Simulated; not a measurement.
Input

```
crystal:
  periodic: [false, false, false]
  atoms:
    - {symbol: Cl, position_ang: [-0.879654, -2.300980, 1.667430]}
    - {symbol: Al, position_ang: [0.363236, -1.279100, 0.371672]}
    - {symbol: Cl, position_ang: [2.116507, -2.049389, -0.403424]}
    - {symbol: F, position_ang: [0.590867, 0.431967, 0.908402]}
    - {symbol: Al, position_ang: [-0.363447, 1.279092, -0.371513]}
    - {symbol: Cl, position_ang: [-2.116264, 2.051328, 0.402616]}
    - {symbol: Cl, position_ang: [0.880694, 2.299126, -1.667554]}
    - {symbol: F, position_ang: [-0.591940, -0.432045, -0.907618]}
basis:
  gaussian: {orbitals: def2-TZVPP}
hamiltonian: {xc: pbe0, dispersion: d4}
output: {orbitals: {seedname: orbitals}}
```

Command:

```sh
dft run in.yaml --threads 4 --pin off --events-out ev --progress --plain --max-ram 11315MiB
```

Geometry: PBE0-D4/def2-TZVP.

Level of theory: RKS PBE0-D4/def2-TZVPP.

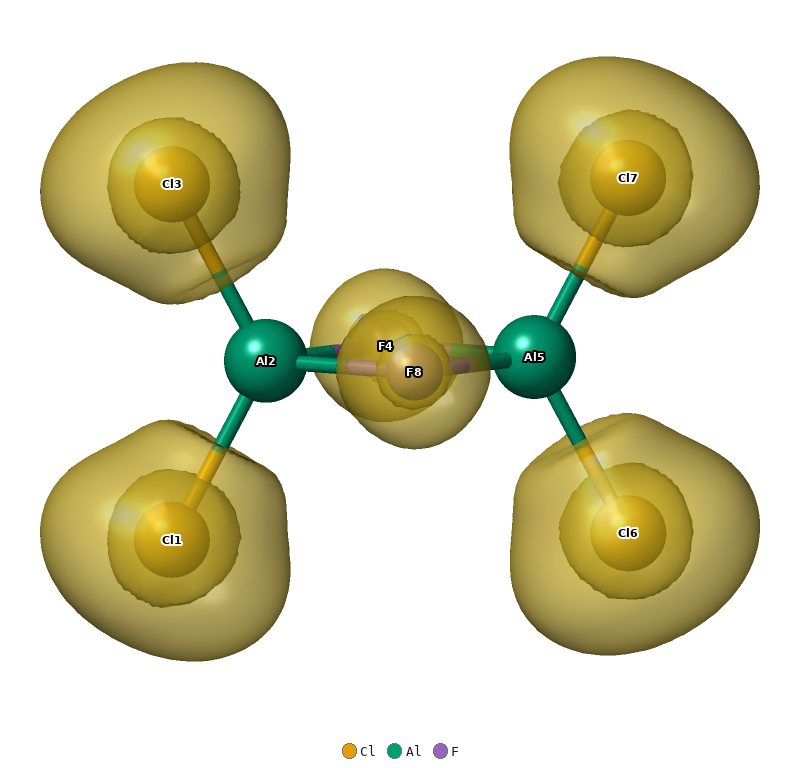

Al₂Cl₄F₂ (SMILES [Cl][Al-]1([Cl])[F+][Al-]([Cl])([Cl])[F+]1). Isosurface of the ELF at 0.75 (yellow), seen at a tilt. Core shells and regions of very low density are left out.

Question: Where are the electrons localised?

Answer: The surface consists of four regions on Cl in which the atom's valence shell and bonds are merged and two regions wrapped around F (the valence shell of each).

Values along some short contacts:
Al–F (1.81 Å): the ELF peaks at about 0.85 in the valence shell of F, 0.6 Å from its nucleus, and is about 0.40 at the midpoint. Al–Cl (2.07 Å): the ELF peaks at about 0.85 in the valence shell of Cl, 0.9 Å from its nucleus, and is about 0.80 at the midpoint.

Run time: the PBE0-D4/def2-TZVPP single point behind this (8 atoms in its input) needed 8 s on 4 threads of Intel Xeon Platinum 8259CL. The host was shared, so the time is rough. The program was a development build.
